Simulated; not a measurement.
# A workflow on CH4N (methyl amino radical)

Aim: a transition-state search (doublet CH4N, UHF/LANL2DZ), then the harmonic vibrations (doublet CH4N, UHF/LANL2DZ) of CH4N and its partners. 

The results are computed with an electronic-structure code.

## (1) Starting point

CH4N has 6 atoms, charge 0, and is taken as a doublet. As SMILES, `C[NH]`. The shape was changed from the relaxed one by the stated rule. The run starts from this shape.

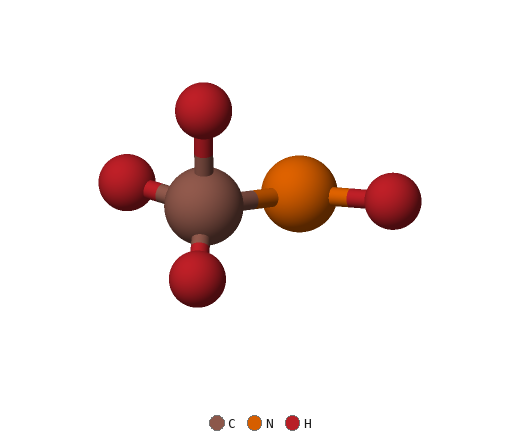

Viewed from a chosen angle; carbon brown, nitrogen orange, hydrogen red.

## (2) A saddle-point search at UHF/LANL2DZ (run 1)

Input file molecule.yaml:

```yaml
crystal:
  periodic: [false, false, false]
  atoms:
    - {symbol: C, position_ang: [-0.139532, -0.174107, -0.229153]}
    - {symbol: "N", position_ang: [-0.241730, 0.406596, 1.000026]}
    - {symbol: H, position_ang: [-0.396081, 0.296307, -0.950242]}
    - {symbol: H, position_ang: [-0.606619, -1.042199, -0.108765]}
    - {symbol: H, position_ang: [0.874252, -0.684993, -0.194731]}
    - {symbol: H, position_ang: [0.380059, 1.306456, 1.071380]}
basis:
  gaussian: {orbitals: LANL2DZ.json}
magnetization: {spin_polarized: true, initial_magnetization: 1}
hamiltonian: {xc: hf}
saddle:
  max_steps: 30
  seed: 55
```

The basis set LANL2DZ is read from a file made from the Basis Set Exchange's data (not shown).

Command:

```bash
$ dft run molecule.yaml --threads 1 --pin off --max-ram 2610MiB --events-out events.jsonl --progress --plain --runs-dir runs
```

The program printed:

```text
Warning: RAYON_NUM_THREADS=1 ignored (pool sized by the plan → 1); use --threads N
[... 623 lines left out ...]
Total energy: -2573.24767382 eV, -94.5651078028 hartree
[... 6 lines left out ...]
Dipole moment:     0.409576    -0.204900    -0.150533 e Å
```

Run time: 23 s. Hardware: 1 thread of AMD EPYC 7B13 (Zen 3), shared host; peak memory 0.09 GiB.

The path in brief:

```csv
step,energy from the first frame kept (eV),largest force (eV/Å)
1,0.0000,12.2071
2,-1.4910,5.2540
3,-1.7624,3.1284
4,-1.8282,1.0950
5,-1.8472,0.9328
6,-1.8599,0.6210
7,-1.8715,0.6150
8,-1.8812,0.3622
9,-1.8854,0.4147
10,-1.8911,0.1827
11,-1.8914,0.1214
12,-1.8913,0.0902
13,-1.8916,0.0485
14,-1.8911,0.0722
15,-1.8912,0.0437
16,-1.8912,0.0027
```

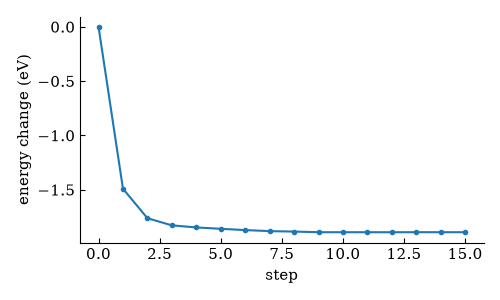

Energy along the run.

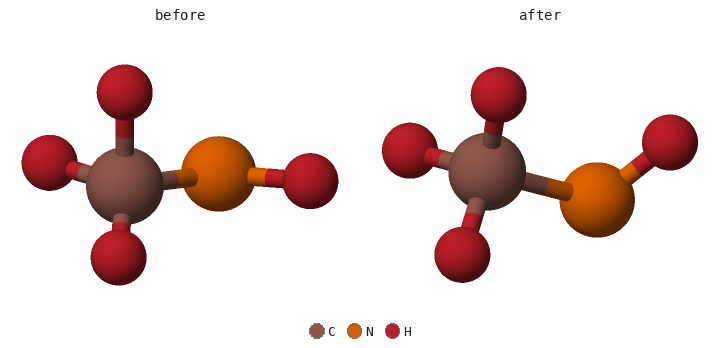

Before and after, at one scale.

After the run. Bond lengths: C1–N2 1.473 Å, C1–H3 1.084 Å, C1–H4 1.084 Å, C1–H5 1.085 Å, N2–H6 1.016 Å. Angles: C1–N2–H6 112.3°, N2–C1–H3 108.3°, N2–C1–H4 108.3°, N2–C1–H5 115.2°, H3–C1–H4 107.2°, H3–C1–H5 108.8°, H4–C1–H5 108.8°.

## (3) Saddle: the harmonic vibrations at UHF/LANL2DZ (masses H = 2.014102 u) (run 2)

Input file in.yaml:

```yaml
crystal:
  periodic: [false, false, false]
  atoms:
    - {symbol: C, position_ang: [-0.087838, -0.230869, -0.195108]}
    - {symbol: N, position_ang: [-0.363470, 0.756549, 0.862519]}
    - {symbol: H, position_ang: [-0.446399, 0.169913, -1.136241]}
    - {symbol: H, position_ang: [-0.666805, -1.123155, 0.013727]}
    - {symbol: H, position_ang: [0.955552, -0.508505, -0.307179]}
    - {symbol: H, position_ang: [0.479309, 1.044127, 1.350798]}
basis:
  gaussian:
    orbitals: LANL2DZ.json
magnetization:
  spin_polarized: true
  initial_magnetization: 1
hamiltonian:
  xc: hf
phonons:
  temperatures: {t_min: 200, t_max: 1000, t_step: 200}
  masses: [{species: H, mass: 2.014102}]
```

The basis set LANL2DZ is read from a file made from the Basis Set Exchange's data (not shown).

Command:

```bash
$ dft run in.yaml --threads 1 --pin off --max-ram 2610MiB --events-out events.jsonl --progress --plain --runs-dir runs
```

The program printed:

```text
Warning: RAYON_NUM_THREADS=1 ignored (pool sized by the plan → 1); use --threads N
[... 201 lines left out ...]
WARN: phonons: modes at or below zero, which the zero-point energy, F, S and C_V leave out: 1, the lowest at -182.35 cm⁻¹. A minimum has none, and a first-order saddle one
Total energy: -2573.24763648 eV, -94.5651064307 hartree
[... 6 lines left out ...]
Dipole moment:     0.409575    -0.204899    -0.150533 e Å
Vibrations: -182.35 795.24 885.85 1009.91 1094.57 1172.60 1183.67 1240.79 2287.96 2425.76 2427.08 2650.65 cm⁻¹, zero-point energy 1.064658 eV
```

Wall time 7.5 s (1 thread of AMD EPYC 7B13 (Zen 3), shared host); peak memory 0.098 GiB.

## (4) Summary of results

| quantity | value |
| --- | --- |
| run 1, UHF/LANL2DZ: total energy at the end | -94.56511 Eh |
| run 1, UHF/LANL2DZ: dipole moment | 2.32 D |
| run 1, UHF/LANL2DZ: ⟨S²⟩ | 0.760 |
| saddle: total energy | -94.56511 Eh |
| saddle: dipole moment | 2.32 D |
| saddle: ⟨S²⟩ | 0.760 |
| saddle: largest force on an atom | 0.003 eV/Å |
| saddle: lowest harmonic wavenumber | 182i cm⁻¹ (imaginary) |
| saddle: highest harmonic wavenumber | 2651 cm⁻¹ |

**Reading.** 1 mode is imaginary (lowest 182i cm⁻¹): a first-order saddle point. Mulliken charges (saddle) run from -0.48 on C1 to +0.25 on H6; they depend strongly on the basis.
